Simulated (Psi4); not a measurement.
# UMP3/def2-TZVP run of GeH3O (SMILES [O][GeH3])

Aim: the vertical ionisation energy of GeH3O at UMP3/def2-TZVP, from 2 runs. 

The calculation is run with Psi4 1.11.

## 1. The system as given

GeH3O has 5 atoms, charge 0, and is taken as a doublet. As SMILES, `[O][GeH3]`. The coordinates come from a PBE0-D4/def2-TZVP relaxation.

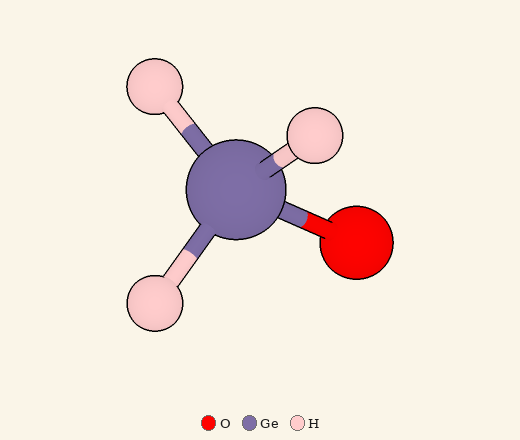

The structure, seen from a chosen angle (oxygen red, germanium purple, hydrogen pink).

## 2. The energy at UMP3/def2-TZVP

calc.py reads:

```python
import psi4

psi4.set_memory(2200000000)
psi4.set_num_threads(1)
psi4.core.set_output_file('psi4.out', False)

mol = psi4.geometry("""
0 2
O     -2.72857555     0.79103936     1.46888412
Ge     0.13662720    -0.10639158    -0.10752542
H     -0.30651358    -0.17234302    -2.97575173
H      1.03556992    -2.67982062     0.89100587
H      1.95718935     2.02843202     0.64515250
units au
symmetry c1
no_reorient
no_com
""")

options = {'basis': 'def2-TZVP', 'reference': 'uhf', 'puream': True, 'e_convergence': 1e-09, 'd_convergence': 1e-08, 'scf_type': 'pk', 'num_frozen_docc': 10, 'maxiter': 100, 'mp_type': 'conv'}
psi4.set_options(options)

result, w = psi4.energy("mp3", return_wfn=True)
print('E =', round(result, 9))
for k, v in sorted(psi4.core.scalar_variables().items()):
    print(f'{k:45s} {v:18.10f}')
```

Run with:

```sh
python calc.py
```

psi4.out:

```text
=> Loading Basis Set <=

    Name: DEF2-TZVP
    Role: ORBITAL
    Keyword: BASIS

         ---------------------------------------------------------
                                   SCF
                              UHF Reference
                        1 Threads,   2098 MiB Core
         ---------------------------------------------------------

  ==> Geometry <==

    Molecular point group: c1
    Full point group: C1

    Geometry (in Bohr), charge = 0, multiplicity = 2:

       Center              X                  Y                   Z               Mass
    ------------   -----------------  -----------------  -----------------  -----------------
         O           -2.728575550000     0.791039360000     1.468884120000    15.994914619570
         GE           0.136627200000    -0.106391580000    -0.107525420000    73.921177761000
         H           -0.306513580000    -0.172343020000    -2.975751730000     1.007825032230
         H            1.035569920000    -2.679820620000     0.891005870000     1.007825032230
         H            1.957189350000     2.028432020000     0.645152500000     1.007825032230

  Running in c1 symmetry.

  Rotational constants: A =      2.55987  B =      0.33193  C =      0.33139 [cm^-1]
  Rotational constants: A =  76742.93289  B =   9951.01843  C =   9934.74164 [MHz]
  Nuclear repulsion =  113.909881341768397

  Charge       = 0
  Multiplicity = 2
  Electrons    = 43
  Nalpha       = 22
  Nbeta        = 21

  ==> Algorithm <==

  SCF Algorithm Type is PK.
  DIIS enabled.
  MOM disabled.
  Fractional occupation disabled.
  Guess Type is SAD.
  Energy threshold   = 1.00e-09
  Density threshold  = 1.00e-08
  Integral threshold = 1.00e-12

  ==> Primary Basis <==

  Basis Set: DEF2-TZVP
    Blend: DEF2-TZVP
    Number of shells: 39
    Number of basis functions: 97
    Number of Cartesian functions: 109
    Spherical Harmonics?: true
    Max angular momentum: 3

  ==> Integral Setup <==

  Using in-core PK algorithm.
   Calculation information:
      Number of atoms:                   5
      Number of AO shells:              39
      Number of primitives:             76
      Number of atomic orbitals:       109
      Number of basis functions:        97

      Integral cutoff                 1.00e-12
      Number of threads:                 1

  Performing in-core PK
  Using 22595762 doubles for integral storage.
  We computed 292187 shell quartets total.
  Whereas there are 304590 unique shell quartets.

  ==> DiskJK: Disk-Based J/K Matrices <==

    J tasked:                  Yes
    K tasked:                  Yes
    wK tasked:                  No
    Memory [MiB]:             1573
    Schwarz Cutoff:          1E-12

  Minimum eigenvalue in the overlap matrix is 5.5870544106E-03.
  Reciprocal condition number of the overlap matrix is 1.1728695677E-03.
    Using symmetric orthogonalization.

  ==> Pre-Iterations <==

  SCF Guess: Superposition of Atomic Densities via on-the-fly atomic UHF (no occupation information).

   -------------------------
    Irrep   Nso     Nmo
   -------------------------
     A         97      97
   -------------------------
    Total      97      97
   -------------------------

  ==> Iterations <==

                        Total Energy        Delta E     RMS |[F,P]|

   @UHF iter SAD: -2147.45842761037829   -2.14746e+03   0.00000e+00
   @UHF iter   1: -2150.68963340099344   -3.23121e+00   2.79463e-02 ADIIS/DIIS
   @UHF iter   2: -2151.19949138586435   -5.09858e-01   2.53421e-02 ADIIS/DIIS
   @UHF iter   3: -2151.95375368974965   -7.54262e-01   1.84296e-03 ADIIS/DIIS
   @UHF iter   4: -2151.96514545024183   -1.13918e-02   4.15262e-04 ADIIS/DIIS
   @UHF iter   5: -2151.96640408475287   -1.25863e-03   1.59630e-04 ADIIS/DIIS
   @UHF iter   6: -2151.96667845439424   -2.74370e-04   6.08112e-05 DIIS
   @UHF iter   7: -2151.96673854570236   -6.00913e-05   2.37709e-05 DIIS
   @UHF iter   8: -2151.96674955432945   -1.10086e-05   1.04475e-05 DIIS
   @UHF iter   9: -2151.96675211620186   -2.56187e-06   3.87092e-06 DIIS
   @UHF iter  10: -2151.96675251904344   -4.02842e-07   1.66227e-06 DIIS
   @UHF iter  11: -2151.96675260731445   -8.82710e-08   1.08277e-06 DIIS
   @UHF iter  12: -2151.96675266039574   -5.30813e-08   7.83786e-07 DIIS
   @UHF iter  13: -2151.96675271249978   -5.21040e-08   3.34461e-07 DIIS
   @UHF iter  14: -2151.96675272052380   -8.02402e-09   1.06717e-07 DIIS
   @UHF iter  15: -2151.96675272095308   -4.29281e-10   3.82990e-08 DIIS
   @UHF iter  16: -2151.96675272099674   -4.36557e-11   1.96371e-08 DIIS
   @UHF iter  17: -2151.96675272100902   -1.22782e-11   1.24763e-08 DIIS
   @UHF iter  18: -2151.96675272101265   -3.63798e-12   1.05303e-08 DIIS
   @UHF iter  19: -2151.96675272101538   -2.72848e-12   1.03003e-08 DIIS
   @UHF iter  20: -2151.96675272102357   -8.18545e-12   1.02424e-08 DIIS
   @UHF iter  21: -2151.96675272104039   -1.68257e-11   1.00920e-08 DIIS
   @UHF iter  22: -2151.96675272113271   -9.23137e-11   9.10642e-09 DIIS
  Energy and wave function converged.

  ==> Post-Iterations <==

   @Spin Contamination Metric:   8.458440547E-03
   @S^2 Expected:                7.500000000E-01
   @S^2 Observed:                7.584584405E-01
   @S   Expected:                5.000000000E-01
   @S   Observed:                5.000000000E-01

    Orbital Energies [Eh]
    ---------------------

    Alpha Occupied:

       1A   -405.257430     2A    -52.164649     3A    -46.252634
       4A    -46.252179     5A    -46.252104     6A    -20.607698
       7A     -7.210204     8A     -5.186884     9A     -5.185858
      10A     -5.185500    11A     -1.667668    12A     -1.661813
      13A     -1.660958    14A     -1.657198    15A     -1.656770
      16A     -1.332229    17A     -0.741289    18A     -0.646136
      19A     -0.562800    20A     -0.554461    21A     -0.487400
      22A     -0.472542

    Alpha Virtual:

      23A      0.114810    24A      0.150467    25A      0.170385
      26A      0.178875    27A      0.288015    28A      0.288838
      29A      0.318551    30A      0.336041    31A      0.339993
      32A      0.427066    33A      0.500126    34A      0.501168
      35A      0.571326    36A      0.586460    37A      0.648457
      38A      0.662354    39A      0.663242    40A      0.691242
      41A      0.708417    42A      0.949670    43A      1.048480
      44A      1.053006    45A      1.104600    46A      1.161889
      47A      1.167925    48A      1.181530    49A      1.195106
      50A      1.212977    51A      1.352527    52A      1.374753
      53A      1.390031    54A      1.525969    55A      1.744004
      56A      1.752412    57A      2.016446    58A      2.019548
      59A      2.085317    60A      2.138420    61A      2.187972
      62A      2.197670    63A      2.256215    64A      2.265513
      65A      2.269619    66A      2.615486    67A      2.637942
      68A      2.646932    69A      2.763533    70A      2.849905
      71A      2.867646    72A      2.938759    73A      2.953926
      74A      3.040963    75A      3.140453    76A      3.171279
      77A      3.236137    78A      3.242307    79A      3.276164
      80A      3.687117    81A      4.805024    82A      4.808622
      83A      5.176574    84A      5.520623    85A      5.521342
      86A      5.558726    87A      5.559485    88A      5.633793
      89A      5.659098    90A      5.690129    91A      6.228146
      92A      6.693609    93A      6.698568    94A      6.946474
      95A      7.010859    96A      7.373036    97A     44.898202

    Beta Occupied:

       1A   -405.257698     2A    -52.164609     3A    -46.252616
       4A    -46.252189     5A    -46.252134     6A    -20.568487
       7A     -7.210516     8A     -5.187376     9A     -5.185923
      10A     -5.185540    11A     -1.666416    12A     -1.661292
      13A     -1.659988    14A     -1.657248    15A     -1.656391
      16A     -1.171463    17A     -0.730589    18A     -0.533569
      19A     -0.514834    20A     -0.493840    21A     -0.453474

    Beta Virtual:

      22A      0.076171    23A      0.119152    24A      0.154599
      25A      0.179300    26A      0.192892    27A      0.288835
      28A      0.288977    29A      0.324744    30A      0.341766
      31A      0.375229    32A      0.436178    33A      0.499824
      34A      0.505493    35A      0.574243    36A      0.591524
      37A      0.661181    38A      0.663217    39A      0.677329
      40A      0.718193    41A      0.774513    42A      0.965753
      43A      1.052315    44A      1.065530    45A      1.104930
      46A      1.163737    47A      1.167414    48A      1.189455
      49A      1.196808    50A      1.219234    51A      1.362052
      52A      1.377792    53A      1.401358    54A      1.530636
      55A      1.815415    56A      1.822802    57A      2.022887
      58A      2.022934    59A      2.094602    60A      2.144421
      61A      2.204726    62A      2.238973    63A      2.259355
      64A      2.274228    65A      2.288887    66A      2.620683
      67A      2.639010    68A      2.654055    69A      2.767432
      70A      2.874106    71A      2.887087    72A      2.955091
      73A      2.958398    74A      3.052035    75A      3.184048
      76A      3.213749    77A      3.245900    78A      3.256491
      79A      3.299631    80A      3.719467    81A      4.804684
      82A      4.808320    83A      5.183252    84A      5.582279
      85A      5.582726    86A      5.603141    87A      5.605216
      88A      5.679345    89A      5.687916    90A      5.700703
      91A      6.238672    92A      6.790752    93A      6.796079
      94A      7.032009    95A      7.037799    96A      7.406818
      97A     44.921065

    Final Occupation by Irrep:
              A
    DOCC [    21 ]
    SOCC [     1 ]
    NA   [    22 ]
    NB   [    21 ]

  @UHF Final Energy: -2151.96675272113271

   => Energetics <=

    Nuclear Repulsion Energy =            113.9098813417683971
    One-Electron Energy =               -3227.3806728702156761
    Two-Electron Energy =                 961.5040388073143731
    Total Energy =                      -2151.9667527211327069

  UHF NO Occupations:
  HONO-2 :   20  A 1.9990128
  HONO-1 :   21  A 1.9979147
  HONO-0 :   22  A 1.0000000
  LUNO+0 :   23  A 0.0020853
  LUNO+1 :   24  A 0.0009872
  LUNO+2 :   25  A 0.0006909
  LUNO+3 :   26  A 0.0004503

Computation Completed

Properties will be evaluated at   0.000000,   0.000000,   0.000000 [a0]

Properties computed using the SCF density matrix

 Multipole Moments:

 ------------------------------------------------------------------------------------
     Multipole            Electronic (a.u.)      Nuclear  (a.u.)        Total (a.u.)
 ------------------------------------------------------------------------------------

 L = 1.  Multiply by 2.5417464519 to convert [e a0] to [Debye]
 Dipole X            :         15.4509810          -14.7702883            0.6806927
 Dipole Y            :         -2.3525188            2.1000527           -0.2524661
 Dipole Z            :         -7.2706808            6.8706662           -0.4000147
 Magnitude           :                                                    0.8289110

 ------------------------------------------------------------------------------------

	total time  =          7 seconds =       0.12 minutes
 MINTS: Wrapper to libmints.

   Calculation information:
      Number of threads:                 1
      Number of atoms:                   5
      Number of AO shells:              39
      Number of SO shells:              39
      Number of primitives:             76
      Number of atomic orbitals:       109
      Number of basis functions:        97

      Number of irreps:                  1
      Integral cutoff                 1.00e-12
      Number of functions per irrep: [  97 ]

 OEINTS: Overlap, kinetic, potential, dipole, and quadrupole integrals
         stored in file 35.

      Computing two-electron integrals...done
      Computed 10343380 non-zero two-electron integrals.
        Stored in file 33.

  Module OCC Options:
  ----------------------------------------------------------------------------
  ACTIVE                        => (empty)
  BASIS_RELATIVISTIC            => (empty)
  BENCH                         => (empty)
  CACHELEVEL                    => (empty)
  CCL_ENERGY                    => (empty)
  CC_MAXITER                    => (empty)
  CC_TYPE                       => (empty)
  CEPA_OS_SCALE                 => (empty)
  CEPA_SOS_SCALE                => (empty)
  CEPA_SS_SCALE                 => (empty)
  CEPA_TYPE                     => (empty)
  CI_TYPE                       => (empty)
  CUBEPROP_BASIS_FUNCTIONS      => (empty)
  CUBEPROP_FILEPATH             => (empty)
  CUBEPROP_ISOCONTOUR_THRESHOLD => (empty)
  CUBEPROP_ORBITALS             => (empty)
  CUBEPROP_TASKS                => (empty)
  CUBIC_BASIS_TOLERANCE         => (empty)
  CUBIC_BLOCK_MAX_POINTS        => (empty)
  CUBIC_GRID_OVERAGE            => (empty)
  CUBIC_GRID_SPACING            => (empty)
  CUTOFF                        => (empty)
  DDX                           => (empty)
  DEBUG                         => (empty)
  DERTYPE                       => (empty)
  DF_BASIS_CC                   => (empty)
  DIE_IF_NOT_CONVERGED          => (empty)
  DIIS_MAX_VECS                 => (empty)
  DIIS_MIN_VECS                 => (empty)
  DKH_ORDER                     => (empty)
  DOCC                          => (empty)
  DO_DIIS                       => (empty)
  DO_LEVEL_SHIFT                => (empty)
  DO_SCS                        => (empty)
  DO_SOS                        => (empty)
  E3_SCALE                      => (empty)
  EA_POLES                      => (empty)
  EKT_EA                        => (empty)
  EKT_IP                        => (empty)
  EP_EA_POLES                   => (empty)
  EP_IP_POLES                   => (empty)
  EP_MAXITER                    => (empty)
  EXTERNAL_POTENTIAL_SYMMETRY   => (empty)
  E_CONVERGENCE                 => 1e-09           !
  FREEZE_CORE                   => (empty)
  FREEZE_CORE_POLICY            => (empty)
  FROZEN_DOCC                   => (empty)
  FROZEN_UOCC                   => (empty)
  INTEGRAL_PACKAGE              => (empty)
  IP_POLES                      => (empty)
  LEVEL_SHIFT                   => (empty)
  LITERAL_CFOUR                 => (empty)
  LS_THC_BASIS_TOLERANCE        => (empty)
  LS_THC_DF                     => (empty)
  LS_THC_PRUNING_SCHEME         => (empty)
  LS_THC_RADIAL_POINTS          => (empty)
  LS_THC_SPHERICAL_POINTS       => (empty)
  LS_THC_S_EPSILON              => (empty)
  LS_THC_WEIGHTS_TOLERANCE      => (empty)
  MAT_NUM_COLUMN_PRINT          => (empty)
  MAX_MOGRAD_CONVERGENCE        => (empty)
  MAX_RADIAL_MOMENT             => (empty)
  MBIS_D_CONVERGENCE            => (empty)
  MBIS_MAXITER                  => (empty)
  MBIS_PRUNING_SCHEME           => (empty)
  MBIS_RADIAL_POINTS            => (empty)
  MBIS_SPHERICAL_POINTS         => (empty)
  MOGRAD_DAMPING                => (empty)
  MOLDEN_WITH_VIRTUAL           => (empty)
  MO_MAXITER                    => (empty)
  MO_READ                       => (empty)
  MO_STEP_MAX                   => (empty)
  MO_WRITE                      => (empty)
  MP2_OS_SCALE                  => (empty)
  MP2_SOS_SCALE                 => (empty)
  MP2_SOS_SCALE2                => (empty)
  MP2_SS_SCALE                  => (empty)
  MP2_TYPE                      => (empty)
  MP_TYPE                       => CONV            !
  NAT_ORBS                      => (empty)
  NUM_FROZEN_DOCC               => 10              !
  NUM_FROZEN_UOCC               => (empty)
  NUM_GPUS                      => (empty)
  OCC_ORBS_PRINT                => (empty)
  OEPROP                        => (empty)
  OPT_METHOD                    => (empty)
  ORBITAL_OPTIMIZER_PACKAGE     => (empty)
  ORB_OPT                       => FALSE           !
  ORB_RESP_SOLVER               => (empty)
  ORTH_TYPE                     => (empty)
  OS_SCALE                      => (empty)
  PARENT_SYMMETRY               => (empty)
  PCG_BETA_TYPE                 => (empty)
  PCG_CONVERGENCE               => (empty)
  PCG_MAXITER                   => (empty)
  PCM                           => (empty)
  PE                            => (empty)
  PRINT                         => (empty)
  PRINT_NOONS                   => (empty)
  PROPERTIES                    => (empty)
  PROPERTIES_ORIGIN             => (empty)
  PUREAM                        => TRUE            !
  QC_MODULE                     => (empty)
  RAS1                          => (empty)
  RAS2                          => (empty)
  RAS3                          => (empty)
  RAS4                          => (empty)
  RELATIVISTIC                  => (empty)
  RELAXED                       => (empty)
  REMP_A                        => (empty)
  RESTRICTED_DOCC               => (empty)
  RESTRICTED_UOCC               => (empty)
  RMS_MOGRAD_CONVERGENCE        => (empty)
  R_CONVERGENCE                 => (empty)
  SCF_TYPE                      => PK              !
  SCREENING                     => (empty)
  SCS_TYPE                      => (empty)
  SOCC                          => (empty)
  SOS_TYPE                      => (empty)
  SPIN_SCALE_TYPE               => NONE            !
  SS_SCALE                      => (empty)
  SYMMETRIZE                    => (empty)
  TPDM_ABCD_TYPE                => (empty)
  WFN                           => (empty)
  WFN_TYPE                      => OMP3            !
  WRITER_FILE_LABEL             => (empty)
  ZORA_BASIS_TOLERANCE          => (empty)
  ZORA_NR_DEBUG                 => (empty)
  ZORA_PRUNING_SCHEME           => (empty)
  ZORA_RADIAL_POINTS            => (empty)
  ZORA_SPHERICAL_POINTS         => (empty)

 ==============================================================================
 ==============================================================================
 ==============================================================================

                             MP3

 ==============================================================================
 ==============================================================================
 ==============================================================================

	MO spaces per irreps...

	IRREP   FC   AOCC  BOCC  AVIR    BVIR  FV
	==========================================
	   A    10    12    11    75     76     0
	==========================================

	Computing MP2 energy using SCF MOs (Canonical MP2)...
	==============================================================================
	Nuclear Repulsion Energy (a.u.)    :   113.90988134176840
	SCF Energy (a.u.)                  : -2151.96675272113271
	REF Energy (a.u.)                  : -2151.96675272113271
	Alpha-Alpha Contribution (a.u.)    :    -0.06477542214132
	Alpha-Beta Contribution (a.u.)     :    -0.32561423708428
	Beta-Beta Contribution (a.u.)      :    -0.04860106739283
	Scaled_SS Correlation Energy (a.u.):    -0.03779216317805
	Scaled_OS Correlation Energy (a.u.):    -0.39073708450113
	SCS-MP2 Total Energy (a.u.)        : -2152.39528196881201
	SOS-MP2 Total Energy (a.u.)        : -2152.39005122934213
	SCSN-MP2 Total Energy (a.u.)       : -2152.16629534271260
	SCS-MP2-VDW Total Energy (a.u.)    : -2152.44022718936776
	SOS-PI-MP2 Total Energy (a.u.)     : -2152.42261265305069
	MP2 Correlation Energy (a.u.)      :    -0.43899072661842
	MP2 Total Energy (a.u.)            : -2152.40574344775132
	==============================================================================

	Computing MP3 energy using SCF MOs (Canonical MP3)...
	==============================================================================
	Nuclear Repulsion Energy (a.u.)    :   113.90988134176840
	SCF Energy (a.u.)                  : -2151.96675272113271
	REF Energy (a.u.)                  : -2151.96675272113271
	Alpha-Alpha Contribution (a.u.)    :    -0.06075820512286
	Alpha-Beta Contribution (a.u.)     :    -0.34742760463052
	Beta-Beta Contribution (a.u.)      :    -0.04501547820905
	MP2.5 Correlation Energy (a.u.)    :    -0.44609600729041
	MP2.5 Total Energy (a.u.)          : -2152.41284872842334
	SCS-MP3 Total Energy (a.u.)        : -2152.39883460914780
	3rd Order Energy (a.u.)            :    -0.01421056134359
	MP3 Correlation Energy (a.u.)      :    -0.45320128796242
	MP3 Total Energy (a.u.)            : -2152.41995400909491
	==============================================================================

	total time  =         27 seconds =       0.45 minutes
```

It took 37 s on 1 thread of AMD EPYC 7R43 (Zen 3), shared host; peak memory 0.72 GiB.

[end of part 1 of 2]
